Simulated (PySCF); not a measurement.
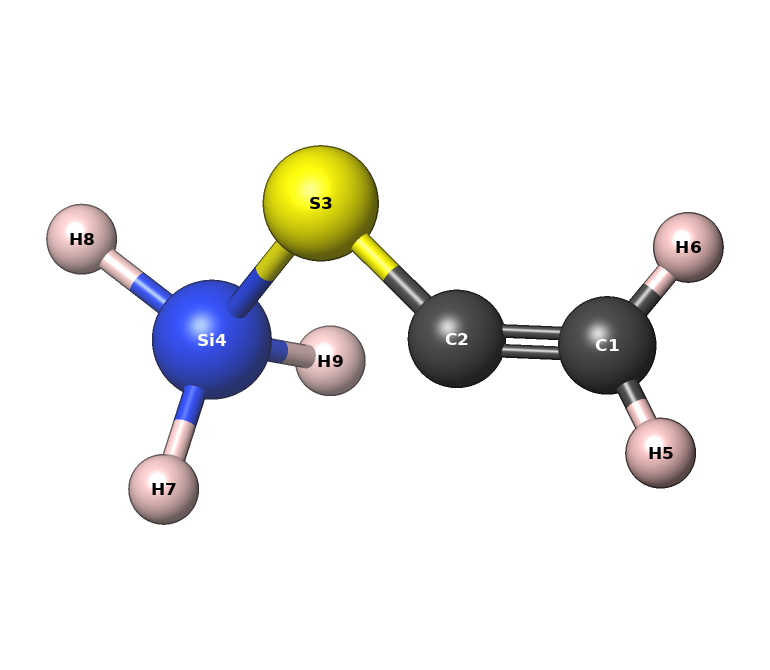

Charge 0, doublet. Computed geometry: GFN2-xTB optimisation. No frequency run is at hand to confirm it as a minimum. Method: UKS B3LYP, pcH-1 on C H S Si, non-relativistic (PySCF 2.14.0). Fermi-contact and spin-dipolar terms alone, no spin-orbit part.

**Which nucleus has the largest dipolar (anisotropic) hyperfine coupling?**

13C at C2: principal values −70.1, −53.7, 123.7 MHz.

List the isotropic and dipolar parts for the nuclei with the largest dipolar parts, one of each equivalent set.

| atom | isotope | a_iso (MHz) | dipolar part (MHz) |
| --- | --- | --- | --- |
| C2 | 13C | 318.1 | −70.1, −53.7, 123.7 |
| S3 | 33S | −0.6 | −21.6, −16.9, 38.5 |
| C1 | 13C | 17.2 | −14.9, 0.1, 14.8 |
| H5 | 1H | 83.7 | −7.3, −4.0, 11.4 |
| H6 | 1H | 143.5 | −4.9, −1.2, 6.0 |
| H7 | 1H | 2.3 | −3.2, −1.9, 5.1 |
| Si4 | 29Si | −29.5 | −4.0, 1.8, 2.2 |
| H9 | 1H | 3.0 | −2.1, −1.6, 3.7 |

The geometry is semi-empirical. Around Si such bond lengths and angles can be off by a tenth of an ångström or more and by several degrees, and values that hang on the shape move with them.

The PySCF run behind this (9 atoms in its input) took 18 s on one thread of Arm Neoverse V2, with a peak memory of 0.63 GiB. The host was shared with other jobs.
